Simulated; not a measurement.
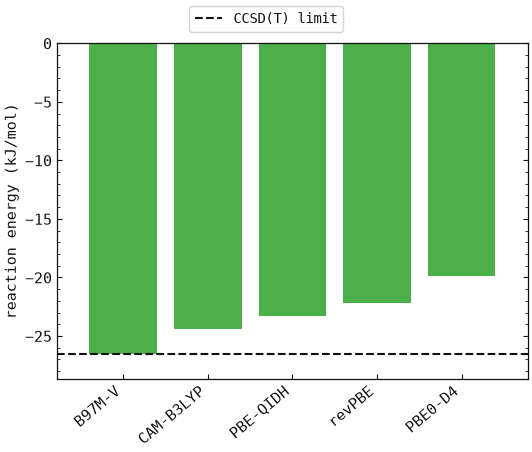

Electronic reaction energy of GaBH₃SCl (B[S][GaH][Cl]) + CH₄F₂Si (FC(F)[SiH3]) → GaHClF ([F][GaH][Cl]) + CH₆BFSSi (BSC(F)[SiH3]) (SMILES in brackets) at several levels (functionals in def2-TZVPP unless a basis is named), isolated molecules at PBE0-D4 triple-zeta geometries, minima by their frequencies, no zero-point or thermal terms. The line is frozen-core CCSD(T) at the basis limit (MP2 extrapolated from triple and quadruple zeta, plus CCSD(T) less MP2 in a smaller set). PBE-QIDH holds a correlation term that converges slowly with the basis, so part of the distance to the limit is basis error. No dispersion term is added to CAM-B3LYP, PBE-QIDH and revPBE.

**What range do the values span, the line included?**

From −26.6 kJ/mol (B97M-V) to −19.9 kJ/mol (PBE0-D4).

**What do zero-point energy and temperature add?**

Zero-point change −1.6 kJ/mol; at 298.15 K and 1 bar the CCSD(T) limit plus thermal terms gives an enthalpy of reaction of −28.5 and a free energy of −27.9 kJ/mol (harmonic PBE0-D4 modes, ideal gas).

Caveats: no scalar relativity up to krypton; outer-core shells are correlated without core-valence functions, which makes the correlated values less sure; one conformer of each flexible molecule.
